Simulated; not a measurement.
A series of calculations on BH5S

Part 1: Relaxation

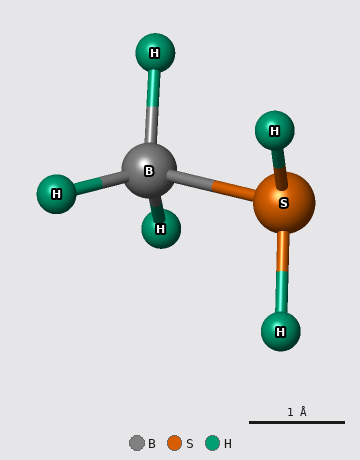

BH₅S, before the relaxation. Style: ball-and-stick. Shown from a free direction.

The run was meant to prepare an end point of a later path (torsion) calculation, from a guessed geometry; whether the relaxed structure still is that end point isn't judged here.

Level of theory: RKS PBE0/def2-SVP.

The input:
```yaml
crystal:
  periodic: [false, false, false]
  atoms:
    - { symbol: B, position_ang: [-0.4522, -0.4235, -0.4629] }
    - { symbol: S, position_ang: [0.5848, 0.8509, 0.3809] }
    - { symbol: H, position_ang: [-1.6599, 0.0094, -0.4712] }
    - { symbol: H, position_ang: [-0.3575, -1.416, 0.0832] }
    - { symbol: H, position_ang: [-0.1403, -0.5153, -1.6208] }
    - { symbol: H, position_ang: [0.1756, 1.0169, 1.6788] }
    - { symbol: H, position_ang: [1.9107, 0.4097, 0.3661] }
basis:
  gaussian: { orbitals: def2-SVP }
hamiltonian:
  xc: pbe0
relax:
  f_tol: 0.015
  max_steps: 40
```

Launched with:
```bash
dft run input.yaml --threads 1 --pin off --max-ram 2048MiB --backend cpu --events-out ev --progress --plain --runs-dir out
```

What does the optimiser find from here?

H6 moves most after the best rigid fit: 0.17 Å. By element the largest moves are H 0.17 Å, S 0.16 Å, B 0.10 Å. Near-neighbour distances that change, for instance: B1–S2 1.847 → 1.995 Å, B1–H4 1.137 → 1.215 Å, B1–H3 1.283 → 1.218 Å, S2–H7 1.397 → 1.354 Å. Bond angles that change, for instance: H6–S2–H7 109.4° → 92.6°, S2–B1–H5 110.3° → 100.3°, H3–B1–H5 105.3° → 113.9°. Over 5 accepted moves (6 points after the start) the energy falls by 13.1 kcal/mol. Largest force component: 2.5 eV/Å at the start, 0.003 eV/Å at the end. The line search rejected the trial step at point 4 of the run, counted from 0.

History of the run:

```csv
step,"E − E(0), kcal/mol","largest force component, eV/Å",note
0,0.00,2.4797,
1,-10.54,1.6184,
2,-12.46,0.7215,
3,-13.04,0.1141,
4,-13.00,0.1496,rejected
5,-13.08,0.0226,
6,-13.08,0.0030,
```

The structure at the end:

```xyz
7

B    -0.5315   -0.4660   -0.5107
S     0.5751    0.9844    0.2960
H    -1.6378    0.0380   -0.4340
H    -0.3476   -1.4620    0.1597
H    -0.0757   -0.4847   -1.6401
H     0.2893    0.9125    1.6175
H     1.7894    0.4099    0.4657
```

After the run, drawn alike:

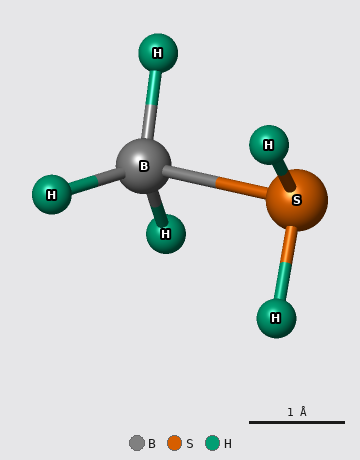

Part 2: Relaxation

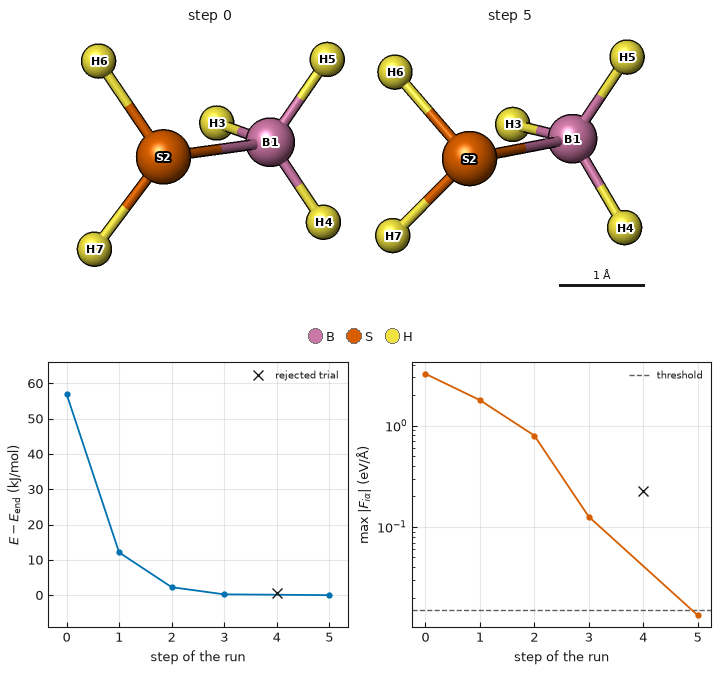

First and last geometry of a relaxation of BH5S, with the history of the run. Style: ball-and-stick. Shown at a tilt.

The run was meant to prepare an end point of a later path (torsion) calculation, from a guessed geometry; whether the relaxed structure still is that end point isn't judged here.

All numbers below come from an electronic-structure code, RKS PBE0/def2-SVP.

Input file:
```yaml
crystal:
  periodic: [false, false, false]
  atoms:
    - { symbol: B, position_ang: [-0.4522, -0.4235, -0.4629] }
    - { symbol: S, position_ang: [0.5848, 0.8509, 0.3809] }
    - { symbol: H, position_ang: [-1.6599, 0.0094, -0.4712] }
    - { symbol: H, position_ang: [-0.3575, -1.416, 0.0832] }
    - { symbol: H, position_ang: [-0.1403, -0.5153, -1.6208] }
    - { symbol: H, position_ang: [0.48186, 2.05531, -0.2659] }
    - { symbol: H, position_ang: [0.121, 0.98812, 1.69199] }
basis:
  gaussian: { orbitals: def2-SVP }
hamiltonian:
  xc: pbe0
relax:
  f_tol: 0.015
  max_steps: 40
```

Launched with:
```bash
dft run input.yaml --threads 1 --pin off --max-ram 2048MiB --backend cpu --events-out ev --progress --plain --runs-dir out
```

Q: What do the curves and the structures tell?

A: It converged. The energy falls by 57.0 kJ/mol in 4 accepted moves (5 points after the start). The largest force component goes from 3.2 to 0.013 eV/Å. The line search rejected the trial step at point 4 of the run, counted from 0. The largest moves after the best rigid fit, 0.16 Å, are those of H6 and H7. By element the largest moves are H 0.16 Å, S 0.14 Å, B 0.12 Å. Near-neighbour distances that change, for instance: B1–S2 1.847 → 1.995 Å, B1–H4 1.137 → 1.219 Å, B1–H3 1.283 → 1.215 Å, S2–H7 1.397 → 1.354 Å. Among the angles between lasting bonds that change: H6–S2–H7 109.4° → 92.5°, H3–B1–H5 105.3° → 116.3°, S2–B1–H4 109.6° → 100.2°. The run took 14 s on 1 thread of Arm Neoverse N1, on a shared host, peak memory 0.11 GiB.

```json
{"step": "0", "E − E(0), kJ/mol": "0.00", "largest force component, eV/Å": "3.2490", "note": ""}
{"step": "1", "E − E(0), kJ/mol": "-44.89", "largest force component, eV/Å": "1.7870", "note": ""}
{"step": "2", "E − E(0), kJ/mol": "-54.74", "largest force component, eV/Å": "0.7988", "note": ""}
{"step": "3", "E − E(0), kJ/mol": "-56.76", "largest force component, eV/Å": "0.1262", "note": ""}
{"step": "4", "E − E(0), kJ/mol": "-56.28", "largest force component, eV/Å": "0.2279", "note": "rejected"}
{"step": "5", "E − E(0), kJ/mol": "-56.99", "largest force component, eV/Å": "0.0134", "note": ""}
```

Part 3: Path

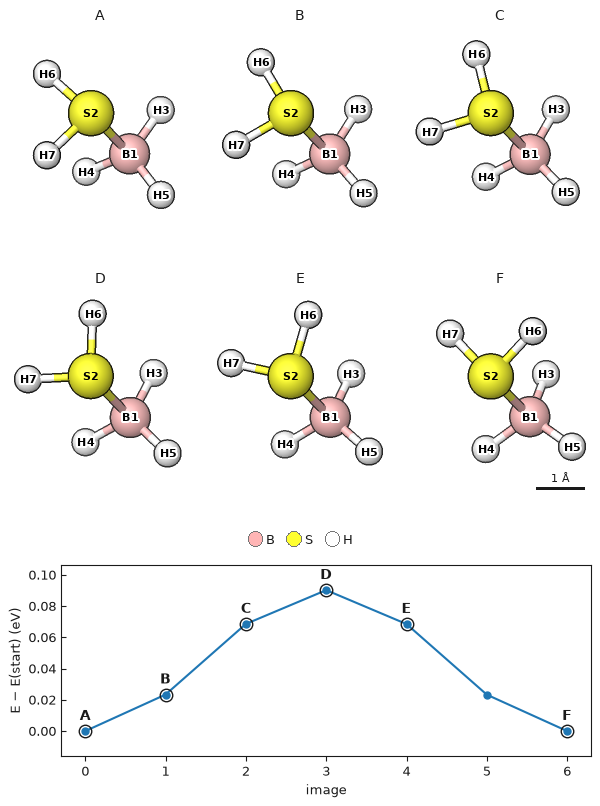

A search for the minimum-energy path of BH$_{5}$S by the nudged elastic band. Images are numbered from 0 (start) to 6 (end). Frames A to F are images 0, 1, 2, 3, 4, 6. The picture is a ball-and-stick view, seen from a free direction.

Computed with RKS PBE0/def2-SVP. Set-up: 5 movable images; climbing image; force threshold 0.05 eV/Å; iteration limit 60; starting path by image-dependent pair potential.

Describe the mechanism and the energy profile.

Answer. The barrier is about 0.090 eV in both directions, with image 3 at the top; the ends have the same energy. The motion is a rotation about the B1–S2 bond by about 120°. No bond forms or breaks between the ends. Bond angles that change up to the highest image, for instance: S2–B1–H4 106.8° → 103.0°, S2–B1–H3 100.2° → 103.0°. The band is converged.

Cost: 59 s on 1 thread of Arm Neoverse N1, on a shared host, peak memory 0.1 GiB.
